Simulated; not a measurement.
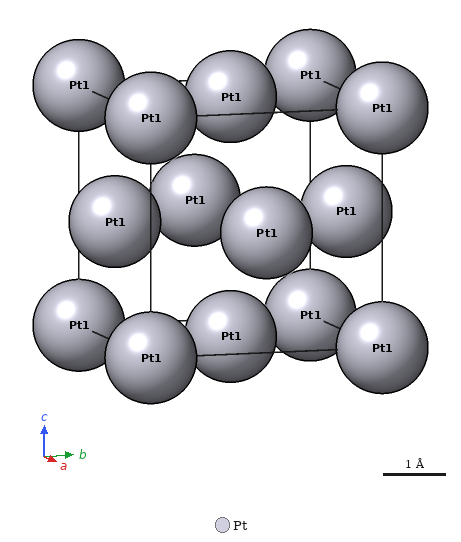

Figure 1. The input geometry (spheres-only view of the cell 4 times as large as that of the calculation, set on its symmetry axes, seen slightly off an axis; atoms are numbered from 1 in the order of the input).

# Run report: Pt, single-point calculation

The run: single-point calculation of Pt (1 atom in the cell). Method and program: DFT, r2SCAN, all-electron PAW with datasets made for the crystal, scalar-relativistic, no spin polarisation.

It belongs to a series of runs on one base structure; here: crystal datasets. Figures and captions count atoms from 1; the log counts them from 0 in places.

Input
```yaml
crystal:
  lattice:
    - [0.0, 1.9701307872, 1.9701307872]
    - [1.9701307872, 0.0, 1.9701307872]
    - [1.9701307872, 1.9701307872, 0.0]
  atoms:
    - { symbol: Pt, position: [0.0, 0.0, 0.0] }
kpoints:
  mp_grid: { grid: [22, 22, 22] }
scf:
  occupations: { method: fermi_dirac, width: 0.05 }
hamiltonian:
  xc: r2scan
  pseudopotentials: { kind: all_electron, datasets: crystal }
output:
  forces: true
  stress: true
  eigenvalues: true
```

Run as:
```bash
dft run input.yaml --threads 1 --pin off --max-ram 3072MiB --backend cpu --events-out ev --progress --plain --runs-dir out
```

What the program printed
```
hamiltonian.pseudopotentials.datasets: crystal makes datasets for this crystal and solves the spheres of its atoms anew in each pass: cutoff 260.0 eV, the density's 1820.0 eV; recipe 95b806127f31.33.16, for an error of 0.50 meV an atom under PBE, 0.5 meV for the cell; an energy difference from a run of another recipe may be off by several times the error for the cell, under r2SCAN by more, where some 0.1 meV an atom stays at smaller errors; Pt in spheres of 1.376 Å, 18 of its electrons in bands
Engine: dft, x86_64-unknown-linux-gnu
Pseudopotentials: kind: all_electron
Pseudopotential: Pt, paw, valence charge 18, recommended cutoff 260 eV (normal), crystal/all_electron/r2scan/scalar/gaussian/Pt, Koelling and Harmon's equation, gaussian nucleus
Functional definition: r2SCAN
  parameter k0 = 0.174
  parameter k1 = 0.065
  parameter a1 = 4.9479
  exchange = r2scan_x(k0 = k0, k1 = k1, a1 = a1)
  correlation = r2scan_c
Crystal: 1 atoms, lattice volume = 15.294 Å³
Basis set: ecut = 260 eV, 137 PW (Γ), exchange–correlation on 60×60×60 points (27 copies of the dense FFT grid, shifted against one another)
Bands: 13, of which v1, the nominal top of the filled ones, is band 9 counted from 1 (8 counted from 0)
Symmetry: 48 space group operations
Space group: Fm-3m (ITA 225), of the structure as read, at distance tolerance 2.5e-5 Å
k-points: 328 of 10648
Non-local potential: Pt, projectors of the file, l = 0: 3, l = 1: 2, l = 2: 2
PAW form: soft (Blöchl's): semilocal exchange-correlation on the pseudo side does not see the compensation charge
PAW one-centre angular grid: Pt, 590 points (default); XC on its mesh's 1817 points in the sphere
Initial density: superposition of atomic densities (neutral atoms: chi_scale 0, normalization atom)
Initial wavefunctions: pseudopotential atomic-orbital guess
Functional: x = r2scan, c = r2scan; τ floored in thin density (d = 2e-4 eV/Å³)
iter 1 solved again at ethr=5.04e-3 eV; its pass at ethr=1.00e-1 eV (dr2=9.07e-1 eV) is discarded
SCF iter   1: F=—  HF=-501015.317712 eV  |F-HF|=—  |Δ(HF+E_count)|=         —  Δρ=7.99e-2  dr2=9.69e-1  dr2_τ=4.30e-3  ethr=5.04e-3  ⟨swp⟩=2.6  Hψ=22503  notcnv=0
preconditioner: auto → none  [metal: Δε(μ)=0.003 eV  Ē_g=14.666 eV  σ=0.050 eV  W_gap=0.01  n_scr=8 (ndim 8)  ℏωp=30.0 eV  f_vac=0.000  D(μ)=1.74/eV (n_scr^D=26)  sad-step TF]
SCF iter   2: F=—  HF=-501015.211528 eV  |F-HF|=—  |Δ(HF+E_count)|=   1.06e-1  Δρ=5.05e-2  dr2=3.95e-1  dr2_τ=1.85e-4  ethr=5.04e-3  ⟨swp⟩=2.0  Hψ=8528  notcnv=0
SCF iter   3: F=—  HF=-501015.144256 eV  |F-HF|=—  |Δ(HF+E_count)|=   6.73e-2  Δρ=1.99e-2  dr2=5.01e-2  dr2_τ=4.77e-4  ethr=2.19e-3  ⟨swp⟩=3.0  Hψ=10708  notcnv=0
SCF iter   4: F=—  HF=-501015.161702 eV  |F-HF|=—  |Δ(HF+E_count)|=   1.74e-2  Δρ=6.45e-3  dr2=6.70e-3  dr2_τ=2.18e-4  ethr=2.78e-4  ⟨swp⟩=3.0  Hψ=11408  notcnv=0  recentre
SCF iter   5: F=—  HF=-501015.155370 eV  |F-HF|=—  |Δ(HF+E_count)|=   6.33e-3  Δρ=8.84e-3  dr2=1.00e-2  dr2_τ=1.24e-4  ethr=3.72e-5  ⟨swp⟩=3.0  Hψ=11024  notcnv=0
iter 6 solved again at ethr=5.28e-7 eV; its pass at ethr=3.72e-5 eV (dr2=9.50e-5 eV) is discarded
SCF iter   6: F=—  HF=-501015.160962 eV  |F-HF|=—  |Δ(HF+E_count)|=   5.59e-3  Δρ=1.03e-3  dr2=1.08e-4  dr2_τ=1.12e-5  ethr=5.28e-7  ⟨swp⟩=2.0  Hψ=18096  notcnv=0
SCF iter   7: F=—  HF=-501015.160928 eV  |F-HF|=—  |Δ(HF+E_count)|=   3.42e-5  Δρ=1.95e-4  dr2=1.70e-6  dr2_τ=6.23e-8  ethr=5.28e-7  ⟨swp⟩=2.9  Hψ=7765  notcnv=0
SCF iter   8: F=—  HF=-501015.160931 eV  |F-HF|=—  |Δ(HF+E_count)|=   3.38e-6  Δρ=1.44e-5  dr2=9.32e-9  dr2_τ=9.12e-9  ethr=9.46e-9  ⟨swp⟩=3.0  Hψ=9104  notcnv=0
SCF iter   9: F=—  HF=-501015.160931 eV  |F-HF|=—  |Δ(HF+E_count)|=   1.54e-8  Δρ=6.70e-6  dr2=4.29e-9  dr2_τ=3.71e-11  ethr=5.18e-11  ⟨swp⟩=3.0  Hψ=9084  notcnv=0
SCF iter  10: F=-501015.160931 eV  HF=-501015.160931 eV  |F-HF|=1.16e-10  |Δ(HF+E_count)|=  8.73e-10  Δρ=1.76e-6  dr2=4.67e-10  dr2_τ=5.52e-12  ethr=2.38e-11  ⟨swp⟩=3.0  Hψ=8483  notcnv=0
SCF 1 converged in 10 iterations: F = -501015.160935 eV  dr2 = 4.67e-10
  Residual-converged pass: ⟨swp⟩=2.0  Hψ=6147  notcnv=0  max |occ|·‖R‖ = 3.7e-6 eV (tolerance 3.7e-6 eV)  dr2=4.61e-10  dr2_τ=5.50e-12  dr2_onsite=2.18e-9  max |Δocc| = 8.6e-11
  greatest PAW one-centre occupation: 1.012 electrons in one spin orbital (limit 2), on the Pt atom at site 0 (counted from 0), in its partial waves of l = 0
```

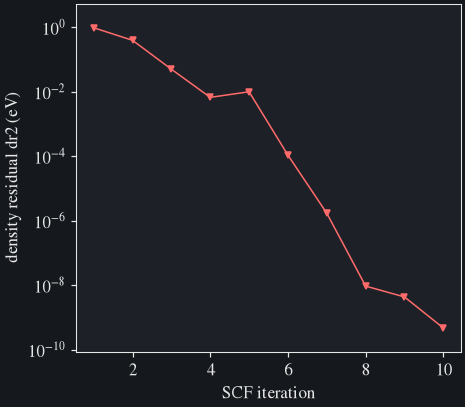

Figure 2. Convergence of the self-consistent field: density residual dr2 against the SCF iteration. The residual falls almost steadily, with no more than small rises.

```
SCF converged after 10 iterations
Free energy (F): -501015.160935 eV
Harris-Foulkes:  -501015.160935 eV  (|F-HF|=1.16e-10)
Internal energy: -501015.146455 eV  (E = F + TS)
E sigma→0 (E₀):  -501015.153695 eV
Entropy (-TS):   -0.014480 eV (-14.480 meV/atom)
Past the cutoff: the bands carry plane waves up to 2.50 times it, of which those up to 1.5 times it add -0.001059 eV an atom, each by itself; the spheres take 0.001723 eV an atom off the energy for waves past 2.50 times it
Past the cutoffs: a stress includes 0.0056 GPa for waves and charges beyond them, in addition to the slope of what the spheres take
In the spheres:  the bands' charges fall short by 7.3e-7 e at most (sound up to 1e-3)
Fermi energy:    28.094715 eV
--- Per-component energies (eV) ---
  E_band       = -56.256685
  E_kinetic    = 219.921864
  E_local      = -1060.540982  (includes V_loc(G=0)·N_el)
  E_nonlocal   = 206.966395
  E_hartree    = 595.800210
  E_xc         = -70.511041
  E_vxc        = -104.300268  (∫ρ·V_xc dr)
  E_paw        = -503503.355725  (= ΣΔE_a)
  E_vpaw       = -5829.016954  (= ΣTr[D̂ρ^β])
  E_vtau       = 8.175255  (kinetic-family band-sum trace: ∫τ·v_τ [+ j·A + Jᵃ·Aᵃ] dr)
  E_ewald      = -2714.363685
  E_smearing   = -0.014480  (= −TS)
  E_closure    = 5310.936509  (closes the sum)
  Σ components = -501015.160935   (vs F -501015.160935, Δ=0.00e0)
  The terms above E_closure are by the made datasets' own strengths, without shells solved beside the bands.
--- Forces (eV/Å), atoms counted from 1 ---
  atom   1  Pt    -0.00000000    -0.00000000     0.00000000
  max |Σ_I F_I| component: 4.72e-32 eV/Å
--- Stress (GPa, compression-positive) ---
        0.055937       0.000000       0.000000
        0.000000       0.055937       0.000000
        0.000000      -0.000000       0.055937
  P = ⅓ Tr σ = 0.0559 GPa (0.559 kbar)
--- Band table (eV; the first three rows and the last of 328) ---
  k-point 0: bands = ["-72.3919", "-25.7720", "-25.7720", "-25.7720", "17.7901", "24.2739", "24.2739", "24.2739", "26.3882", "26.3882", "43.4774"]
  k-point 1: bands = ["-72.3912", "-25.7821", "-25.7735", "-25.7735", "17.8764", "24.2357", "24.3083", "24.3083", "26.3691", "26.3691", "43.6090"]
  k-point 2: bands = ["-72.3891", "-25.8115", "-25.7777", "-25.7777", "18.1299", "24.1323", "24.4027", "24.4027", "26.3230", "26.3230", "43.9790"]
  k-point 327: bands = ["-72.3448", "-26.1148", "-26.0753", "-25.9588", "22.3571", "23.1459", "23.8954", "26.1014", "28.6226", "35.5844", "36.1371"]
```

Results in brief

```tsv
quantity	value
outcome	converged
space group (tolerance 0.01 Å)	Fm-3m (225)
electrons in bands (core shells apart)	18
free energy	−501015.1609 eV
Fermi energy	28.095 eV
pressure	0.06 GPa
largest force (length of the vector)	under 0.001 eV/Å
hardware	1 thread of Intel Xeon (Sapphire Rapids), 192 GiB of memory available, shared host
wall time	26 s
peak memory	0.69 GiB
```

Remarks

Spin–orbit coupling is left out, which matters for Pt.
